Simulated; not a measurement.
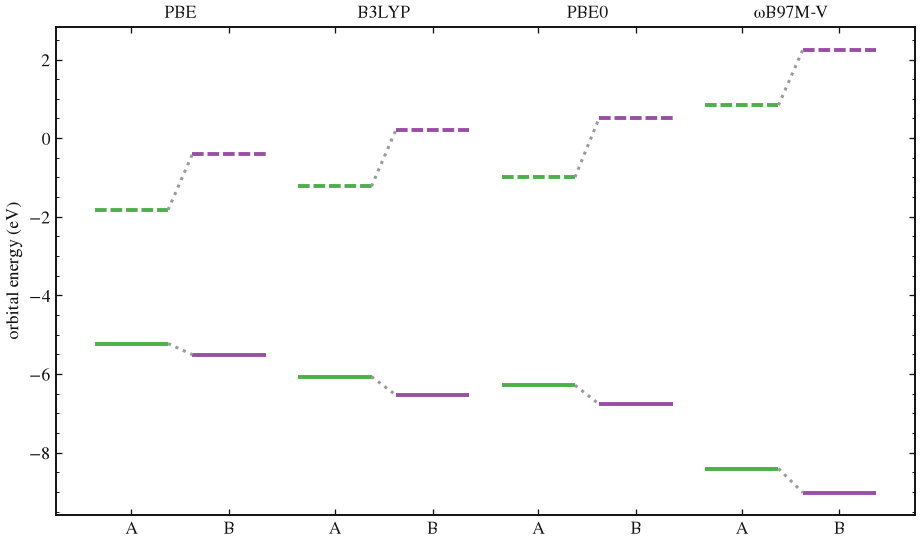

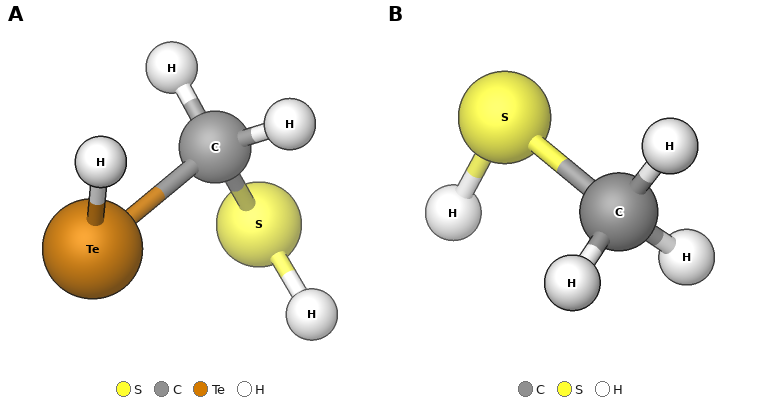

One change: A, CH₄STe (SMILES SC[TeH]), becomes B, CH₄S (SMILES CS). TeH on C is replaced by H. HOMO (solid) and LUMO (dashed) computed in def2-TZVPP at PBE0-D4/def2-TZVP geometries, both minima by their frequencies, gas phase. Empty levels above zero depend strongly on the basis.

Q: What does the change do to HOMO and LUMO?

A: PBE: the HOMO falls by 0.28 eV, the LUMO rises by 1.42 eV, and the separation goes from 3.40 to 5.11 eV. B3LYP: the HOMO falls by 0.47 eV, the LUMO rises by 1.43 eV, and the separation goes from 4.84 to 6.75 eV. PBE0: the HOMO falls by 0.49 eV, the LUMO rises by 1.52 eV, and the separation goes from 5.29 to 7.30 eV. ωB97M-V: the HOMO falls by 0.61 eV, the LUMO rises by 1.42 eV, and the separation goes from 9.24 to 11.27 eV.

Q: Do the functionals agree on the effect?

A: They agree on the direction for both levels; the HOMO shift lies between −0.61 and −0.28 eV and the LUMO shift between 1.42 and 1.52 eV, while the separations themselves differ by up to 6.2 eV between functionals.

Caveats: core potentials past krypton; spin-orbit coupling is left out, and with Te it can shift these values.
